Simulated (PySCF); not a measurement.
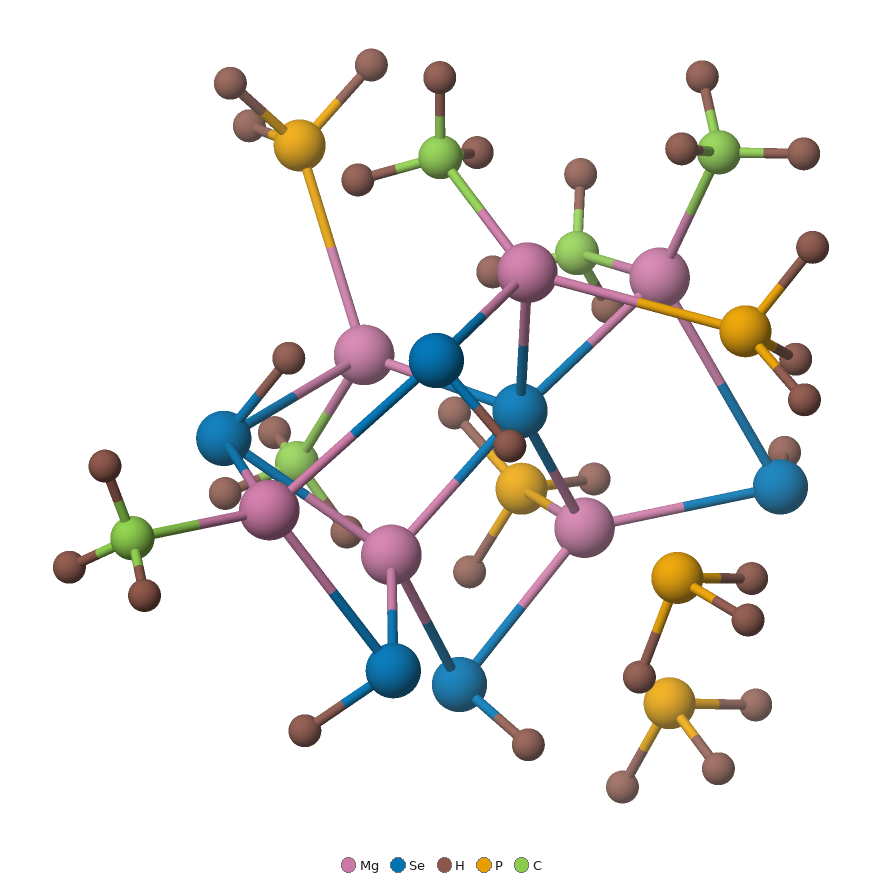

The computed structure is the end point of a GFN2-xTB optimisation. No frequency run is at hand to confirm it as a minimum. Method: PBE/def2-SVP, gas phase (PySCF 2.14.0). Excitations: vertical, linear response.

### What is the dipole moment?

6.44 D.

### Give the lowest vertical singlet excitation at this level.

3.19 eV.

### What is the HOMO energy (Kohn–Sham orbital)?

−4.70 eV.

### Give the brightest of the 6 lowest singlets at this level.

3.38 eV.

The geometry is semi-empirical. Around Mg, P, Se such bond lengths and angles can be off by a tenth of an ångström or more and by several degrees, and values that hang on the shape move with them.

Run time: the TDDFT PBE/def2-SVP run behind this (57 atoms in its input) took 4.3 min of wall time on 2 threads of Arm Neoverse N1, with a peak memory of 1.6 GiB. The host was shared, so the time is rough.
